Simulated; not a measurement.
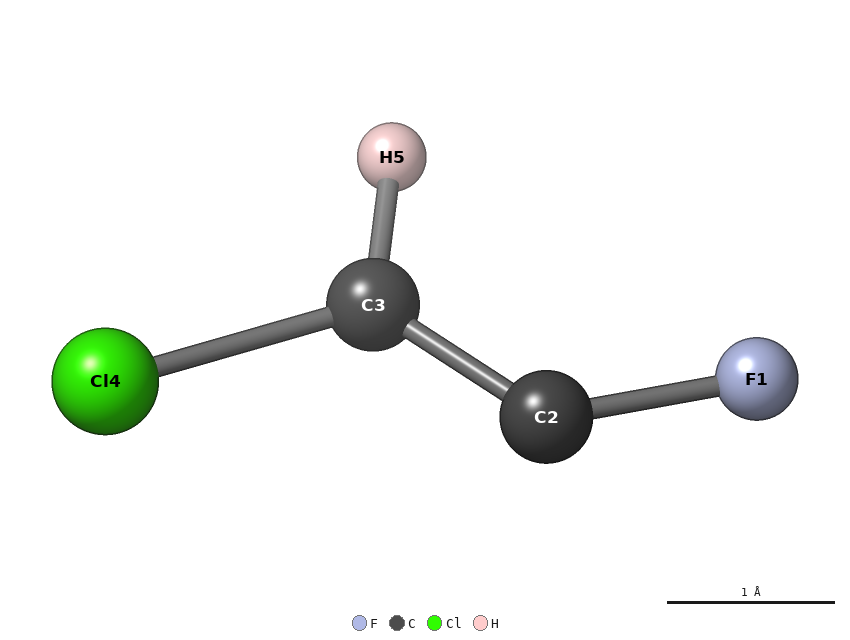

Orthographic view. Depth is shown by fading: the farther an atom, the more it takes the colour of the background. The species is neutral and a spin doublet. The geometry was computed by an optimisation with PBE0-D4/def2-TZVP. No frequency run is at hand to confirm it as a minimum.

Give the geometry as a Z-matrix, atoms in numerical order, with these reference atoms: 2 to 1; 3 to 2, 1; 4 to 3, 2, 1; 5 to 3, 2, 1.

```
F  
C    1   1.298
C    2   1.312   1   129.1
Cl   3   1.712   2   122.3   1   180.0
H    3   1.085   2   121.6   1     0.0
```

Cost: the PBE0-D4/def2-TZVP run behind this (5 atoms in its input) took 21 s (wall time) on 2 threads of Arm Neoverse V2. The host was shared with other jobs. The program was a development build.
